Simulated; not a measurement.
**Al₂F (quartet): trial inputs and their diagnosis at a displaced geometry (v1)**

2 inputs are run for Al₂F (quartet) as typed; the log has to tell whether the result can be used and what must change.

Method: the settings change from run to run; program: unnamed code, Gaussian basis.

32 further runs of the same task are left out: 11 for a known fault of the program, 9 that didn't finish, 12 set aside as unsound or not needed.

## 1. The system

The geometry is a PBE0/def2-TZVP stationary point (not a proven minimum) with its atoms shifted at random (size 0.040 Å).

3 atoms, charge 0, spin multiplicity 4.

Atoms are counted from 1 here; the program's logs count them from 0.

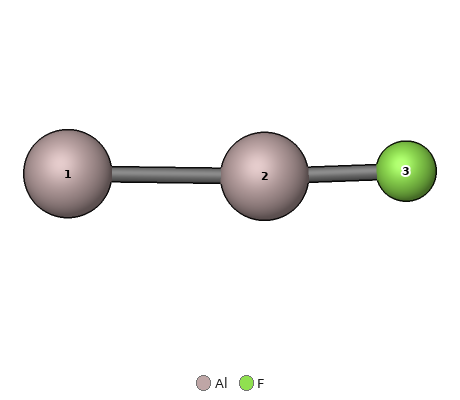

The structure; aluminium light grey, fluorine green; atoms are numbered from 1 in the order of the file.

## 2. Try 1

in.yaml reads:

```yaml
crystal:
  periodic: [false, false, false]
  atoms:
    - {symbol: Al, position_ang: [-0.015433, -0.009008, 2.129440]}
    - {symbol: Al, position_ang: [-0.016266, -0.025151, -0.219913]}
    - {symbol: F, position_ang: [0.031698, 0.034159, -1.909527]}
basis:
  gaussian: {orbitals: "6-31++G**"}
magnetization: {spin_polarized: false, initial_magnetization: 3}
correlation: {method: sc_nevpt2, electrons: outside_noble_gas, active_space: {window: {electrons: 5, orbitals: 5}, states: [{multiplicity: 4, weights: [1, 1]}], root: 5}}
```

Started as:

```console
> dft run in.yaml --threads 1 --pin off --events-out ev --progress --plain --max-ram 2393MiB
```

The program printed:

```text
Error: the active space averages no state 5, counted from zero
```

Run time: 0.03 s. Hardware: 1 thread of Intel Xeon at 2.50GHz, shared host.

Diagnosis: The run was refused. The root asked for lies beyond the states averaged. To mend it, average more states or name a lower root.

## 3. Try 2

in.yaml reads:

```yaml
crystal:
  periodic: [false, false, false]
  atoms:
    - {symbol: Al, position_ang: [-0.015433, -0.009008, 2.129440]}
    - {symbol: Al, position_ang: [-0.016266, -0.025151, -0.219913]}
    - {symbol: F, position_ang: [0.031698, 0.034159, -1.909527]}
basis:
  gaussian: {orbitals: "6-31G*"}
magnetization: {spin_polarized: false, initial_magnetization: 3}
correlation: {method: fic_mrcisd_q, electrons: outside_noble_gas}
scf: {omitted_lower_state_checks: [cluster_reference]}
output: {forces: true}
```

The command is unchanged.

The program printed:

```text
Error: this correlation method needs an active space: name one as the reference
```

Wall time 0.03 s (1 thread of Intel Xeon at 2.50GHz, shared host).

Diagnosis: The run was refused. This method needs an active space and has none. Cure: add an active_space block.

## 4. How the runs ended

```
try                  level    ended                                               cause    time
  1  NEVPT2(5,5)/6-31++G**  refused  the root asked for lies beyond the states averaged  0.03 s
  2  'fic_mrcisd_q'/6-31G*  refused      this method needs an active space and has none  0.03 s
```

2 refused.
